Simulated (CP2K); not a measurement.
**C2H3O2 (SMILES CC([O])=O) at UPBE/DZVP-MOLOPT-SR-GTH (core potential)**

Aim: the energy change on altering one bond length of C2H3O2 at UPBE/DZVP-MOLOPT-SR-GTH (core potential), from 2 runs. 

The results are computed with CP2K 2026.2.

1 further run of the same task is left out (set aside as unsound or not needed).

### Step 1. The structure to begin with

C2H3O2 has 7 atoms, charge 0, and is taken as a doublet. As SMILES, `CC([O])=O`. The shape is that of a PBE0-D4/def2-TZVP optimisation.

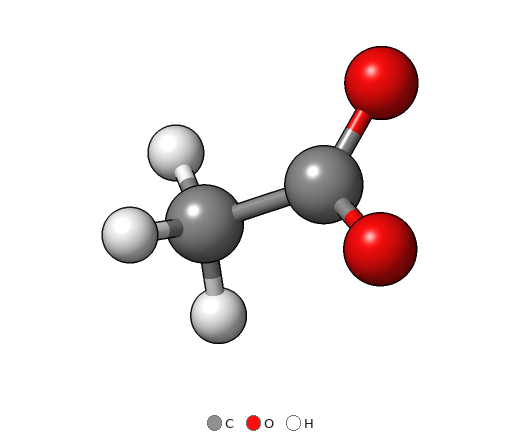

The structure, seen from a chosen angle (carbon grey, oxygen red, hydrogen white).

### Step 2. The energy at UPBE/DZVP-MOLOPT-SR-GTH (core potential)

molecule.xyz

```xyz
7

C     -0.205800     0.612400    -0.181600
C      0.251400    -0.748200     0.190400
O      1.053300    -0.992800     1.119400
O     -0.108400    -1.799900    -0.380000
H     -0.923800     0.559300    -0.999400
H     -0.661900     1.090200     0.687400
H      0.656400     1.210900    -0.481900
```

gas.inp

```
&GLOBAL
  PROJECT_NAME gas
  RUN_TYPE ENERGY
  PRINT_LEVEL MEDIUM
&END GLOBAL
&FORCE_EVAL
  METHOD QS
  &DFT
    BASIS_SET_FILE_NAME BASIS_MOLOPT
    POTENTIAL_FILE_NAME GTH_POTENTIALS
    MULTIPLICITY 2
    UKS T
    &QS
      METHOD GPW
      EPS_DEFAULT 1.0E-10
    &END QS
    &MGRID
      CUTOFF 400
      REL_CUTOFF 50
      NGRIDS 4
    &END MGRID
    &POISSON
      PERIODIC NONE
      POISSON_SOLVER MULTIPOLE
    &END POISSON
    &SCF
      SCF_GUESS ATOMIC
      EPS_SCF 1.0E-06
      MAX_SCF 30
      &OT
        MINIMIZER DIIS
        PRECONDITIONER FULL_SINGLE_INVERSE
      &END OT
      &OUTER_SCF
        EPS_SCF 1.0E-06
        MAX_SCF 5
      &END OUTER_SCF
    &END SCF
    &XC
      &XC_FUNCTIONAL PBE
      &END XC_FUNCTIONAL
    &END XC
    &PRINT
      &MOMENTS
        PERIODIC F
        REFERENCE COM
        MAX_MOMENT 1
      &END MOMENTS
      &MO_CUBES
        NLUMO 5
        NHOMO -1
        WRITE_CUBE F
      &END MO_CUBES
      &HIRSHFELD OFF
      &END HIRSHFELD
    &END PRINT
  &END DFT
  &SUBSYS
    &CELL
      ABC 9 10 9.1
      PERIODIC NONE
    &END CELL
    &TOPOLOGY
      COORD_FILE_NAME molecule.xyz
      COORD_FILE_FORMAT XYZ
      &CENTER_COORDINATES
      &END CENTER_COORDINATES
    &END TOPOLOGY
    &KIND C
      BASIS_SET DZVP-MOLOPT-SR-GTH-q4
      POTENTIAL GTH-PBE-q4
    &END KIND
    &KIND O
      BASIS_SET DZVP-MOLOPT-SR-GTH-q6
      POTENTIAL GTH-PBE-q6
    &END KIND
    &KIND H
      BASIS_SET DZVP-MOLOPT-SR-GTH-q1
      POTENTIAL GTH-PBE-q1
    &END KIND
  &END SUBSYS
&END FORCE_EVAL
```

Run with:

```
OMP_NUM_THREADS=1 cp2k.psmp -i gas.inp -o gas.out
```

The program printed:

```text
CP2K| version string:                                       CP2K version 2026.2
[...]
 GLOBAL| Method name                                                        CP2K
[...]
 GLOBAL| Run type                                                         ENERGY
[...]
 DFT| Spin unrestricted (spin-polarized) Kohn-Sham calculation               UKS
 DFT| Multiplicity                                                             2
[...]
 DFT| Charge                                                                   0
[...]
 FUNCTIONAL| PBE:
 QS| Method:                                                                 GPW
[...]
 QS| Density cutoff [a.u.]:                                                200.0
[...]
 QS| Relative density cutoff [a.u.]:                                        25.0
[...]
                             - Atoms:                                          7
[...]
                             - Spherical basis functions:                     67
[...]
 Number of electrons:                                                         12
[...]
     1 OT DIIS     0.80E-01    1.7     0.09045441       -42.6067956723 -4.26E+01
[...]
    17 OT DIIS     0.80E-01    1.8     0.00000077       -45.1605072174 -5.34E-10
  *** SCF run converged in    17 steps ***
[...]
  Overlap energy of the core charge distribution:               0.00000125391095
  Self energy of the core charge distribution:               -113.95385188813633
  Core Hamiltonian energy:                                     33.49475258041413
  Hartree energy:                                              46.79940578624647
  Exchange-correlation energy:                                -11.50081494981188
  Total energy:                                               -45.16050721737665
[...]
                     Mulliken Population Analysis
 #  Atom  Element  Kind  Atomic population (alpha,beta) Net charge  Spin moment
       1     C        1         2.139913     2.138986    -0.278899     0.000927
       2     C        1         1.829898     1.892306     0.277797    -0.062408
       3     O        2         3.338921     2.811013    -0.149933     0.527908
       4     O        2         3.334976     2.810242    -0.145217     0.524734
       5     H        3         0.455584     0.448519     0.095897     0.007065
       6     H        3         0.450575     0.449427     0.099998     0.001148
       7     H        3         0.450134     0.449508     0.100357     0.000626
 # Total charge and spin       12.000000    11.000000    -0.000000     1.000000
[...]
  Dipole moment [Debye]
    X= -0.9583606E+00 Y=  0.2873852E+01 Z= -0.7762707E+00  Total=      3.1273115
[...]
 HOMO - LUMO gap [eV] :    1.619855
 ENERGY| Total FORCE_EVAL ( QS ) energy [hartree]            -45.160507217376654
[...]
```

Wall time 85 s (1 thread of Arm Neoverse V1, shared host); peak memory 0.94 GiB.

### Step 3. The distorted shape at the same level

Edit gas.inp of step 2 so:

```diff
@@ -1,3 +1,3 @@
 &GLOBAL
-  PROJECT_NAME gas
+  PROJECT gas
   RUN_TYPE ENERGY
@@ -5,4 +5,5 @@
 &END GLOBAL
+
 &FORCE_EVAL
-  METHOD QS
+  METHOD QUICKSTEP
   &DFT
@@ -28,6 +29,6 @@
       EPS_SCF 1.0E-06
-      MAX_SCF 30
+      MAX_SCF 40
       &OT
-        MINIMIZER DIIS
-        PRECONDITIONER FULL_SINGLE_INVERSE
+        MINIMIZER CG
+        PRECONDITIONER FULL_ALL
       &END OT
@@ -35,3 +36,3 @@
         EPS_SCF 1.0E-06
-        MAX_SCF 5
+        MAX_SCF 8
       &END OUTER_SCF
@@ -59,11 +60,14 @@
     &CELL
-      ABC 9 10 9.1
+      ABC 9.6 10 9.9
       PERIODIC NONE
     &END CELL
-    &TOPOLOGY
-      COORD_FILE_NAME molecule.xyz
-      COORD_FILE_FORMAT XYZ
-      &CENTER_COORDINATES
-      &END CENTER_COORDINATES
-    &END TOPOLOGY
+    &COORD
+      C      4.208676     5.906900     4.336784
+      C      4.665876     4.546300     4.708784
+      O      6.109324     4.106012     6.381016
+      O      4.306076     3.494600     4.138384
+      H      3.490676     5.853800     3.518984
+      H      3.752576     6.384700     5.205784
+      H      5.070876     6.505400     4.036484
+    &END COORD
     &KIND C
```

Run with:

```
OMP_NUM_THREADS=1 cp2k.psmp -i gas.inp > gas.out 2>&1
```

The program printed:

```text
CP2K| version string:                                       CP2K version 2026.2
[...]
 GLOBAL| Method name                                                        CP2K
[...]
 GLOBAL| Run type                                                         ENERGY
[...]
 DFT| Spin unrestricted (spin-polarized) Kohn-Sham calculation               UKS
 DFT| Multiplicity                                                             2
[...]
 DFT| Charge                                                                   0
[...]
 FUNCTIONAL| PBE:
 QS| Method:                                                                 GPW
[...]
 QS| Density cutoff [a.u.]:                                                200.0
[...]
 QS| Relative density cutoff [a.u.]:                                        25.0
[...]
                             - Atoms:                                          7
[...]
                             - Spherical basis functions:                     67
[...]
 Number of electrons:                                                         12
[...]
     1 OT CG       0.15E+00    1.6     0.10378810       -42.5461387527 -4.25E+01
[...]
    39 OT CG       0.24E+00    1.7     0.00000072       -45.0274963208 -2.61E-10
  *** SCF run converged in    39 steps ***
[...]
  Overlap energy of the core charge distribution:               0.00000110295350
  Self energy of the core charge distribution:               -113.95385188813633
  Core Hamiltonian energy:                                     32.68706828279879
  Hartree energy:                                              47.50040059180109
  Exchange-correlation energy:                                -11.26111441020680
  Total energy:                                               -45.02749632078974
[...]
                     Mulliken Population Analysis
 #  Atom  Element  Kind  Atomic population (alpha,beta) Net charge  Spin moment
       1     C        1         2.100851     2.130891    -0.231742    -0.030040
       2     C        1         1.724502     1.922349     0.353149    -0.197847
       3     O        2         3.807585     2.475557    -0.283142     1.332028
       4     O        2         3.033415     3.133397    -0.166812    -0.099982
       5     H        3         0.442505     0.449353     0.108141    -0.006848
       6     H        3         0.445707     0.444324     0.109969     0.001383
       7     H        3         0.445435     0.444129     0.110436     0.001306
 # Total charge and spin       12.000000    11.000000     0.000000     1.000000
[...]
  Dipole moment [Debye]
    X= -0.2156676E+01 Y=  0.3454628E+01 Z= -0.2141843E+01  Total=      4.6014342
[...]
 HOMO - LUMO gap [eV] :    1.377476
 ENERGY| Total FORCE_EVAL ( QS ) energy [hartree]            -45.027496320789737
[...]
```

Run time: 3.6 min. Hardware: 1 thread of Arm Neoverse V1, shared host; peak memory 0.95 GiB.

### Step 4. Outcome

At UPBE/DZVP-MOLOPT-SR-GTH (core potential):

| quantity | value |
| --- | --- |
| first shape: total energy | -45.16051 Eh |
| first shape: dipole moment | 3.13 D |
| first shape: HOMO energy (highest over α and β) | -7.48 eV |
| first shape: LUMO energy (lowest over α and β) | -5.86 eV |
| first shape: ⟨S²⟩ | 0.754 |
| distorted shape: total energy | -45.02750 Eh |
| distorted shape: dipole moment | 4.60 D |
| distorted shape: HOMO energy (highest over α and β) | -5.49 eV |
| distorted shape: LUMO energy (lowest over α and β) | -4.11 eV |
| distorted shape: ⟨S²⟩ | 0.875 |
| energy change with the C2–O3 bond stretched from 1.251 to 2.252 Å | 3.619 eV |

In words: With the C2–O3 bond stretched from 1.251 to 2.252 Å the energy rises by 3.62 eV (83 kcal/mol). The first shape isn't relaxed at this level, so the change isn't measured from a minimum. ⟨S²⟩ (distorted shape) is 0.87 where a pure doublet has 0.75: the reference is spin-contaminated.
